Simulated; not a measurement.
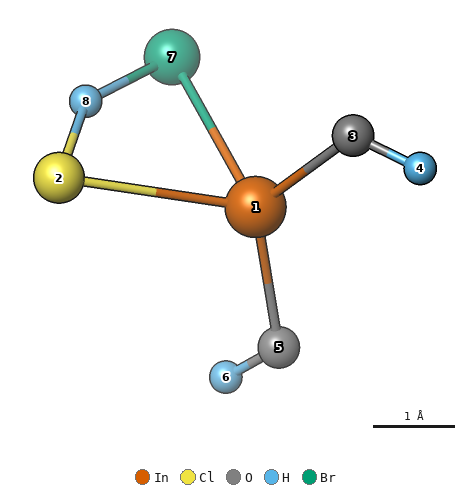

Figure 1. The input geometry (ball-and-stick view, seen at a tilt; atoms are numbered from 1 in the order of the input). Sticks mark near contacts. Bond lengths as drawn: Br–H 1.68 Å, Br–In 2.75 Å, Cl–H 1.62 Å, Cl–In 2.56 Å, H–O 0.94 Å and In–O 1.96 Å.

## Molecular dynamics of InH₃BrClO₂ (part 1 of 3)

InH₃BrClO₂, computed with RHF/def2-SVP.

It belongs to a series of runs on one base structure; here: dynamics from the highest image of the converged band. Figures and captions count atoms from 1; the log counts them from 0 in places.

Input
```yaml
crystal:
  periodic: [false, false, false]
  atoms:
    - { symbol: In, position_ang: [0.103359, 0.10516, -0.015424] }
    - { symbol: Cl, position_ang: [-0.013718, -0.075592, 2.53103] }
    - { symbol: O, position_ang: [1.923001, -0.266087, -0.643632] }
    - { symbol: H, position_ang: [2.034821, -0.712007, -1.468951] }
    - { symbol: O, position_ang: [-1.565058, -0.449113, -0.889092] }
    - { symbol: H, position_ang: [-2.400768, -0.255785, -0.494572] }
    - { symbol: Br, position_ang: [-0.044839, 2.684662, 0.936038] }
    - { symbol: H, position_ang: [-0.042398, 1.489362, 2.114101] }
basis:
  gaussian: { orbitals: def2-SVP }
hamiltonian:
  xc: hf
md:
  timestep: 0.5
  n_steps: 200
  ensemble: nve
  temperature: 300.0
  initial_velocities: maxwell_boltzmann
  seed: 6994
```

Hardware: 2 threads of Arm Neoverse V1, 24 GiB of memory available, shared host.

Launched with:
```bash
dft run input.yaml --threads 2 --pin off --max-ram 3072MiB --backend cpu --events-out ev --progress --plain --runs-dir out
```

Log
```
Engine: dft, aarch64-unknown-linux-gnu
Functional definition: HF
  exchange = exact_x
  correlation = 0
1307 factors; integrals over basis functions are off by at most 2.7e-4 eV
mean field evaluation 1: about -91753.5404 eV, gradient 5.1e1 eV
mean field evaluation 2: about -91753.6483 eV, gradient 5.1e1 eV
mean field evaluation 4: about -91758.6817 eV, gradient 2.4e0 eV
mean field evaluation 8: about -91758.7211 eV, gradient 1.6e-1 eV
mean field -91758.72126318 eV, -3372.0708101269 hartree, gradient 4.9e-5 eV, S^2 0.000000; 0 other end points of the search recorded, 0 dependent functions left out
the calculation of the forces begins
reference -91758.72126318 eV, -3372.0708101269 hartree; 46, 46 occupied and 73, 73 virtual orbitals, 1307 factors
md step     0: t =     0.00 fs  T =   300.0 K  F+E_penalty+E_count = -91758.72126318 eV  E_kin = 0.232668 eV  conserved = -91758.48859519 eV  (38 SCF iters)
these checks for a lower state are left out or cut short: starts, cluster_reference, orbital_swaps, neighbouring_geometries, increment
1307 factors; integrals over basis functions are off by at most 2.6e-4 eV
mean field evaluation 16: about -91758.7179 eV, gradient 9.9e-4 eV
mean field -91758.71791515 eV, -3372.0706870889 hartree, gradient 8.0e-6 eV, S^2 0.000000; 0 other end points of the search recorded, 0 dependent functions left out
the calculation of the forces begins
reference -91758.71791515 eV, -3372.0706870889 hartree; 46, 46 occupied and 73, 73 virtual orbitals, 1307 factors
md step     1: t =     0.50 fs  T =   295.8 K  F+E_penalty+E_count = -91758.71791515 eV  E_kin = 0.229438 eV  conserved = -91758.48847671 eV  (40 SCF iters)
[... from here on the SCF iterations and repeated set-up lines of each step are left out, up to the last step ...]
md step     2: t =     1.00 fs  T =   285.6 K  F+E_penalty+E_count = -91758.70966851 eV  E_kin = 0.221480 eV  conserved = -91758.48818828 eV  (41 SCF iters)
md step     3: t =     1.50 fs  T =   274.7 K  F+E_penalty+E_count = -91758.70096430 eV  E_kin = 0.213061 eV  conserved = -91758.48790379 eV  (41 SCF iters)
md step     4: t =     2.00 fs  T =   268.7 K  F+E_penalty+E_count = -91758.69619159 eV  E_kin = 0.208403 eV  conserved = -91758.48778852 eV  (42 SCF iters)
md step     5: t =     2.50 fs  T =   269.8 K  F+E_penalty+E_count = -91758.69714875 eV  E_kin = 0.209249 eV  conserved = -91758.48789929 eV  (42 SCF iters)
md step     6: t =     3.00 fs  T =   275.9 K  F+E_penalty+E_count = -91758.70215187 eV  E_kin = 0.213994 eV  conserved = -91758.48815800 eV  (42 SCF iters)
md step     7: t =     3.50 fs  T =   282.1 K  F+E_penalty+E_count = -91758.70721824 eV  E_kin = 0.218809 eV  conserved = -91758.48840886 eV  (41 SCF iters)
md step     8: t =     4.00 fs  T =   283.6 K  F+E_penalty+E_count = -91758.70847316 eV  E_kin = 0.219965 eV  conserved = -91758.48850801 eV  (41 SCF iters)
md step     9: t =     4.50 fs  T =   278.5 K  F+E_penalty+E_count = -91758.70439463 eV  E_kin = 0.216002 eV  conserved = -91758.48839313 eV  (39 SCF iters)
md step    10: t =     5.00 fs  T =   269.1 K  F+E_penalty+E_count = -91758.69679140 eV  E_kin = 0.208678 eV  conserved = -91758.48811365 eV  (39 SCF iters)
md step    11: t =     5.50 fs  T =   260.7 K  F+E_penalty+E_count = -91758.69000748 eV  E_kin = 0.202188 eV  conserved = -91758.48781993 eV  (39 SCF iters)
md step    12: t =     6.00 fs  T =   259.0 K  F+E_penalty+E_count = -91758.68857691 eV  E_kin = 0.200886 eV  conserved = -91758.48769124 eV  (39 SCF iters)
md step    13: t =     6.50 fs  T =   266.5 K  F+E_penalty+E_count = -91758.69450141 eV  E_kin = 0.206685 eV  conserved = -91758.48781675 eV  (39 SCF iters)
md step    14: t =     7.00 fs  T =   280.8 K  F+E_penalty+E_count = -91758.70591545 eV  E_kin = 0.217790 eV  conserved = -91758.48812527 eV  (39 SCF iters)
md step    15: t =     7.50 fs  T =   296.2 K  F+E_penalty+E_count = -91758.71817147 eV  E_kin = 0.229738 eV  conserved = -91758.48843305 eV  (39 SCF iters)
md step    16: t =     8.00 fs  T =   307.0 K  F+E_penalty+E_count = -91758.72663843 eV  E_kin = 0.238069 eV  conserved = -91758.48856962 eV  (40 SCF iters)
md step    17: t =     8.50 fs  T =   310.5 K  F+E_penalty+E_count = -91758.72932034 eV  E_kin = 0.240839 eV  conserved = -91758.48848183 eV  (40 SCF iters)
md step    18: t =     9.00 fs  T =   308.7 K  F+E_penalty+E_count = -91758.72769787 eV  E_kin = 0.239444 eV  conserved = -91758.48825370 eV  (64 SCF iters)
md step    19: t =     9.50 fs  T =   306.1 K  F+E_penalty+E_count = -91758.72545299 eV  E_kin = 0.237407 eV  conserved = -91758.48804556 eV  (40 SCF iters)
md step    20: t =    10.00 fs  T =   306.9 K  F+E_penalty+E_count = -91758.72600461 eV  E_kin = 0.238015 eV  conserved = -91758.48798947 eV  (40 SCF iters)
md step    21: t =    10.50 fs  T =   312.5 K  F+E_penalty+E_count = -91758.73046262 eV  E_kin = 0.242358 eV  conserved = -91758.48810412 eV  (40 SCF iters)
md step    22: t =    11.00 fs  T =   321.1 K  F+E_penalty+E_count = -91758.73729686 eV  E_kin = 0.249006 eV  conserved = -91758.48829061 eV  (39 SCF iters)
md step    23: t =    11.50 fs  T =   329.3 K  F+E_penalty+E_count = -91758.74380658 eV  E_kin = 0.255399 eV  conserved = -91758.48840758 eV  (39 SCF iters)
md step    24: t =    12.00 fs  T =   335.1 K  F+E_penalty+E_count = -91758.74828635 eV  E_kin = 0.259925 eV  conserved = -91758.48836088 eV  (39 SCF iters)
md step    25: t =    12.50 fs  T =   339.6 K  F+E_penalty+E_count = -91758.75151347 eV  E_kin = 0.263360 eV  conserved = -91758.48815322 eV  (38 SCF iters)
md step    26: t =    13.00 fs  T =   346.6 K  F+E_penalty+E_count = -91758.75673136 eV  E_kin = 0.268843 eV  conserved = -91758.48788839 eV  (39 SCF iters)
md step    27: t =    13.50 fs  T =   361.4 K  F+E_penalty+E_count = -91758.76803957 eV  E_kin = 0.280307 eV  conserved = -91758.48773225 eV  (39 SCF iters)
md step    28: t =    14.00 fs  T =   386.8 K  F+E_penalty+E_count = -91758.78783127 eV  E_kin = 0.300005 eV  conserved = -91758.48782596 eV  (39 SCF iters)
md step    29: t =    14.50 fs  T =   420.9 K  F+E_penalty+E_count = -91758.81465267 eV  E_kin = 0.326471 eV  conserved = -91758.48818173 eV  (39 SCF iters)
md step    30: t =    15.00 fs  T =   457.0 K  F+E_penalty+E_count = -91758.84304153 eV  E_kin = 0.354393 eV  conserved = -91758.48864860 eV  (39 SCF iters)
md step    31: t =    15.50 fs  T =   485.9 K  F+E_penalty+E_count = -91758.86583414 eV  E_kin = 0.376839 eV  conserved = -91758.48899538 eV  (38 SCF iters)
md step    32: t =    16.00 fs  T =   501.1 K  F+E_penalty+E_count = -91758.87769518 eV  E_kin = 0.388644 eV  conserved = -91758.48905113 eV  (39 SCF iters)
md step    33: t =    16.50 fs  T =   501.5 K  F+E_penalty+E_count = -91758.87775867 eV  E_kin = 0.388960 eV  conserved = -91758.48879884 eV  (39 SCF iters)
md step    34: t =    17.00 fs  T =   492.0 K  F+E_penalty+E_count = -91758.86992163 eV  E_kin = 0.381546 eV  conserved = -91758.48837517 eV  (38 SCF iters)
md step    35: t =    17.50 fs  T =   480.6 K  F+E_penalty+E_count = -91758.86075554 eV  E_kin = 0.372765 eV  conserved = -91758.48799096 eV  (38 SCF iters)
md step    36: t =    18.00 fs  T =   475.1 K  F+E_penalty+E_count = -91758.85626639 eV  E_kin = 0.368454 eV  conserved = -91758.48781285 eV  (39 SCF iters)
md step    37: t =    18.50 fs  T =   478.9 K  F+E_penalty+E_count = -91758.85931205 eV  E_kin = 0.371435 eV  conserved = -91758.48787755 eV  (39 SCF iters)
md step    38: t =    19.00 fs  T =   491.1 K  F+E_penalty+E_count = -91758.86899966 eV  E_kin = 0.380909 eV  conserved = -91758.48809071 eV  (39 SCF iters)
md step    39: t =    19.50 fs  T =   507.8 K  F+E_penalty+E_count = -91758.88209588 eV  E_kin = 0.393793 eV  conserved = -91758.48830335 eV  (39 SCF iters)
md step    40: t =    20.00 fs  T =   524.7 K  F+E_penalty+E_count = -91758.89533075 eV  E_kin = 0.406934 eV  conserved = -91758.48839691 eV  (39 SCF iters)
md step    41: t =    20.50 fs  T =   540.1 K  F+E_penalty+E_count = -91758.90725216 eV  E_kin = 0.418912 eV  conserved = -91758.48833969 eV  (39 SCF iters)
md step    42: t =    21.00 fs  T =   555.1 K  F+E_penalty+E_count = -91758.91871803 eV  E_kin = 0.430512 eV  conserved = -91758.48820565 eV  (38 SCF iters)
md step    43: t =    21.50 fs  T =   572.0 K  F+E_penalty+E_count = -91758.93173578 eV  E_kin = 0.443591 eV  conserved = -91758.48814445 eV  (39 SCF iters)
md step    44: t =    22.00 fs  T =   591.7 K  F+E_penalty+E_count = -91758.94717585 eV  E_kin = 0.458891 eV  conserved = -91758.48828524 eV  (39 SCF iters)
md step    45: t =    22.50 fs  T =   611.5 K  F+E_penalty+E_count = -91758.96285738 eV  E_kin = 0.474239 eV  conserved = -91758.48861884 eV  (39 SCF iters)
md step    46: t =    23.00 fs  T =   625.1 K  F+E_penalty+E_count = -91758.97373734 eV  E_kin = 0.484771 eV  conserved = -91758.48896650 eV  (39 SCF iters)
md step    47: t =    23.50 fs  T =   626.0 K  F+E_penalty+E_count = -91758.97461772 eV  E_kin = 0.485530 eV  conserved = -91758.48908771 eV  (39 SCF iters)
md step    48: t =    24.00 fs  T =   612.4 K  F+E_penalty+E_count = -91758.96376347 eV  E_kin = 0.474917 eV  conserved = -91758.48884652 eV  (38 SCF iters)
md step    49: t =    24.50 fs  T =   588.8 K  F+E_penalty+E_count = -91758.94494091 eV  E_kin = 0.456626 eV  conserved = -91758.48831455 eV  (39 SCF iters)
md step    50: t =    25.00 fs  T =   565.5 K  F+E_penalty+E_count = -91758.92631475 eV  E_kin = 0.438568 eV  conserved = -91758.48774642 eV  (39 SCF iters)
md step    51: t =    25.50 fs  T =   553.3 K  F+E_penalty+E_count = -91758.91657342 eV  E_kin = 0.429133 eV  conserved = -91758.48744050 eV  (61 SCF iters)
md step    52: t =    26.00 fs  T =   558.1 K  F+E_penalty+E_count = -91758.92040563 eV  E_kin = 0.432845 eV  conserved = -91758.48756059 eV  (39 SCF iters)
md step    53: t =    26.50 fs  T =   577.6 K  F+E_penalty+E_count = -91758.93603760 eV  E_kin = 0.447963 eV  conserved = -91758.48807444 eV  (39 SCF iters)
md step    54: t =    27.00 fs  T =   602.7 K  F+E_penalty+E_count = -91758.95607727 eV  E_kin = 0.467413 eV  conserved = -91758.48866444 eV  (39 SCF iters)
md step    55: t =    27.50 fs  T =   622.0 K  F+E_penalty+E_count = -91758.97146224 eV  E_kin = 0.482374 eV  conserved = -91758.48908787 eV  (39 SCF iters)
md step    56: t =    28.00 fs  T =   627.2 K  F+E_penalty+E_count = -91758.97560231 eV  E_kin = 0.486432 eV  conserved = -91758.48917006 eV  (39 SCF iters)
md step    57: t =    28.50 fs  T =   616.7 K  F+E_penalty+E_count = -91758.96715634 eV  E_kin = 0.478253 eV  conserved = -91758.48890322 eV  (39 SCF iters)
md step    58: t =    29.00 fs  T =   595.4 K  F+E_penalty+E_count = -91758.95018172 eV  E_kin = 0.461741 eV  conserved = -91758.48844095 eV  (39 SCF iters)
md step    59: t =    29.50 fs  T =   572.2 K  F+E_penalty+E_count = -91758.93176391 eV  E_kin = 0.443739 eV  conserved = -91758.48802445 eV  (40 SCF iters)
md step    60: t =    30.00 fs  T =   555.0 K  F+E_penalty+E_count = -91758.91830985 eV  E_kin = 0.430460 eV  conserved = -91758.48784955 eV  (39 SCF iters)
md step    61: t =    30.50 fs  T =   547.5 K  F+E_penalty+E_count = -91758.91256904 eV  E_kin = 0.424625 eV  conserved = -91758.48794400 eV  (41 SCF iters)
md step    62: t =    31.00 fs  T =   548.0 K  F+E_penalty+E_count = -91758.91318828 eV  E_kin = 0.425024 eV  conserved = -91758.48816455 eV  (39 SCF iters)
md step    63: t =    31.50 fs  T =   552.5 K  F+E_penalty+E_count = -91758.91684715 eV  E_kin = 0.428530 eV  conserved = -91758.48831755 eV  (39 SCF iters)
md step    64: t =    32.00 fs  T =   558.2 K  F+E_penalty+E_count = -91758.92118913 eV  E_kin = 0.432891 eV  conserved = -91758.48829845 eV  (39 SCF iters)
md step    65: t =    32.50 fs  T =   565.1 K  F+E_penalty+E_count = -91758.92644167 eV  E_kin = 0.438290 eV  conserved = -91758.48815123 eV  (39 SCF iters)
md step    66: t =    33.00 fs  T =   576.0 K  F+E_penalty+E_count = -91758.93477498 eV  E_kin = 0.446745 eV  conserved = -91758.48802958 eV  (39 SCF iters)
md step    67: t =    33.50 fs  T =   593.0 K  F+E_penalty+E_count = -91758.94797920 eV  E_kin = 0.459889 eV  conserved = -91758.48808992 eV  (39 SCF iters)
md step    68: t =    34.00 fs  T =   614.7 K  F+E_penalty+E_count = -91758.96510851 eV  E_kin = 0.476733 eV  conserved = -91758.48837553 eV  (39 SCF iters)
md step    69: t =    34.50 fs  T =   635.8 K  F+E_penalty+E_count = -91758.98183844 eV  E_kin = 0.493066 eV  conserved = -91758.48877282 eV  (39 SCF iters)
md step    70: t =    35.00 fs  T =   648.7 K  F+E_penalty+E_count = -91758.99220484 eV  E_kin = 0.503135 eV  conserved = -91758.48907009 eV  (39 SCF iters)
md step    71: t =    35.50 fs  T =   648.3 K  F+E_penalty+E_count = -91758.99183868 eV  E_kin = 0.502763 eV  conserved = -91758.48907585 eV  (39 SCF iters)
md step    72: t =    36.00 fs  T =   634.6 K  F+E_penalty+E_count = -91758.98088787 eV  E_kin = 0.492162 eV  conserved = -91758.48872613 eV  (39 SCF iters)
md step    73: t =    36.50 fs  T =   614.8 K  F+E_penalty+E_count = -91758.96494891 eV  E_kin = 0.476810 eV  conserved = -91758.48813935 eV  (40 SCF iters)
md step    74: t =    37.00 fs  T =   600.3 K  F+E_penalty+E_count = -91758.95317315 eV  E_kin = 0.465584 eV  conserved = -91758.48758951 eV  (40 SCF iters)
md step    75: t =    37.50 fs  T =   601.7 K  F+E_penalty+E_count = -91758.95403322 eV  E_kin = 0.466658 eV  conserved = -91758.48737513 eV  (41 SCF iters)
md step    76: t =    38.00 fs  T =   623.0 K  F+E_penalty+E_count = -91758.97079582 eV  E_kin = 0.483163 eV  conserved = -91758.48763240 eV  (41 SCF iters)
md step    77: t =    38.50 fs  T =   659.2 K  F+E_penalty+E_count = -91758.99949007 eV  E_kin = 0.511259 eV  conserved = -91758.48823103 eV  (40 SCF iters)
md step    78: t =    39.00 fs  T =   698.9 K  F+E_penalty+E_count = -91759.03088079 eV  E_kin = 0.542026 eV  conserved = -91758.48885488 eV  (39 SCF iters)
md step    79: t =    39.50 fs  T =   729.9 K  F+E_penalty+E_count = -91759.05525509 eV  E_kin = 0.566052 eV  conserved = -91758.48920300 eV  (39 SCF iters)
md step    80: t =    40.00 fs  T =   745.1 K  F+E_penalty+E_count = -91759.06704146 eV  E_kin = 0.577889 eV  conserved = -91758.48915273 eV  (39 SCF iters)
md step    81: t =    40.50 fs  T =   745.2 K  F+E_penalty+E_count = -91759.06676508 eV  E_kin = 0.577970 eV  conserved = -91758.48879488 eV  (39 SCF iters)
md step    82: t =    41.00 fs  T =   736.7 K  F+E_penalty+E_count = -91759.05973062 eV  E_kin = 0.571377 eV  conserved = -91758.48835369 eV  (39 SCF iters)
md step    83: t =    41.50 fs  T =   728.0 K  F+E_penalty+E_count = -91759.05259425 eV  E_kin = 0.564573 eV  conserved = -91758.48802086 eV  (63 SCF iters)
md step    84: t =    42.00 fs  T =   724.8 K  F+E_penalty+E_count = -91759.05009353 eV  E_kin = 0.562142 eV  conserved = -91758.48795198 eV  (40 SCF iters)
md step    85: t =    42.50 fs  T =   728.8 K  F+E_penalty+E_count = -91759.05330799 eV  E_kin = 0.565240 eV  conserved = -91758.48806803 eV  (40 SCF iters)
md step    86: t =    43.00 fs  T =   737.9 K  F+E_penalty+E_count = -91759.06048829 eV  E_kin = 0.572256 eV  conserved = -91758.48823215 eV  (40 SCF iters)
md step    87: t =    43.50 fs  T =   748.9 K  F+E_penalty+E_count = -91759.06910222 eV  E_kin = 0.580787 eV  conserved = -91758.48831531 eV  (39 SCF iters)
md step    88: t =    44.00 fs  T =   760.2 K  F+E_penalty+E_count = -91759.07783084 eV  E_kin = 0.589566 eV  conserved = -91758.48826445 eV  (39 SCF iters)
md step    89: t =    44.50 fs  T =   772.7 K  F+E_penalty+E_count = -91759.08740157 eV  E_kin = 0.599273 eV  conserved = -91758.48812851 eV  (39 SCF iters)
md step    90: t =    45.00 fs  T =   788.8 K  F+E_penalty+E_count = -91759.09982038 eV  E_kin = 0.611779 eV  conserved = -91758.48804173 eV  (39 SCF iters)
md step    91: t =    45.50 fs  T =   810.0 K  F+E_penalty+E_count = -91759.11631833 eV  E_kin = 0.628173 eV  conserved = -91758.48814504 eV  (38 SCF iters)
md step    92: t =    46.00 fs  T =   834.0 K  F+E_penalty+E_count = -91759.13525892 eV  E_kin = 0.646790 eV  conserved = -91758.48846934 eV  (39 SCF iters)
md step    93: t =    46.50 fs  T =   854.7 K  F+E_penalty+E_count = -91759.15173083 eV  E_kin = 0.662854 eV  conserved = -91758.48887666 eV  (39 SCF iters)
md step    94: t =    47.00 fs  T =   864.6 K  F+E_penalty+E_count = -91759.15966685 eV  E_kin = 0.670540 eV  conserved = -91758.48912716 eV  (39 SCF iters)
md step    95: t =    47.50 fs  T =   859.3 K  F+E_penalty+E_count = -91759.15546382 eV  E_kin = 0.666432 eV  conserved = -91758.48903217 eV  (39 SCF iters)
md step    96: t =    48.00 fs  T =   841.0 K  F+E_penalty+E_count = -91759.14081117 eV  E_kin = 0.652229 eV  conserved = -91758.48858181 eV  (39 SCF iters)
md step    97: t =    48.50 fs  T =   818.5 K  F+E_penalty+E_count = -91759.12278933 eV  E_kin = 0.634818 eV  conserved = -91758.48797100 eV  (39 SCF iters)
md step    98: t =    49.00 fs  T =   803.8 K  F+E_penalty+E_count = -91759.11086159 eV  E_kin = 0.623358 eV  conserved = -91758.48750405 eV  (40 SCF iters)
md step    99: t =    49.50 fs  T =   805.6 K  F+E_penalty+E_count = -91759.11223068 eV  E_kin = 0.624808 eV  conserved = -91758.48742251 eV  (40 SCF iters)
md step   100: t =    50.00 fs  T =   825.7 K  F+E_penalty+E_count = -91759.12816818 eV  E_kin = 0.640407 eV  conserved = -91758.48776143 eV  (41 SCF iters)
md step   101: t =    50.50 fs  T =   857.6 K  F+E_penalty+E_count = -91759.15346385 eV  E_kin = 0.665125 eV  conserved = -91758.48833836 eV  (40 SCF iters)
md step   102: t =    51.00 fs  T =   890.1 K  F+E_penalty+E_count = -91759.17918018 eV  E_kin = 0.690308 eV  conserved = -91758.48887219 eV  (39 SCF iters)
md step   103: t =    51.50 fs  T =   912.7 K  F+E_penalty+E_count = -91759.19695246 eV  E_kin = 0.707817 eV  conserved = -91758.48913541 eV  (38 SCF iters)
md step   104: t =    52.00 fs  T =   920.0 K  F+E_penalty+E_count = -91759.20254568 eV  E_kin = 0.713501 eV  conserved = -91758.48904477 eV  (39 SCF iters)
md step   105: t =    52.50 fs  T =   913.5 K  F+E_penalty+E_count = -91759.19719237 eV  E_kin = 0.708511 eV  conserved = -91758.48868097 eV  (39 SCF iters)
md step   106: t =    53.00 fs  T =   900.2 K  F+E_penalty+E_count = -91759.18636659 eV  E_kin = 0.698121 eV  conserved = -91758.48824539 eV  (38 SCF iters)
md step   107: t =    53.50 fs  T =   888.0 K  F+E_penalty+E_count = -91759.17668868 eV  E_kin = 0.688731 eV  conserved = -91758.48795735 eV  (39 SCF iters)
```

Run time: the run behind this (8 atoms in its input) took 10 min of wall time on 2 threads of Arm Neoverse V1. The machine was shared, so the time is rough. The program was a development build.
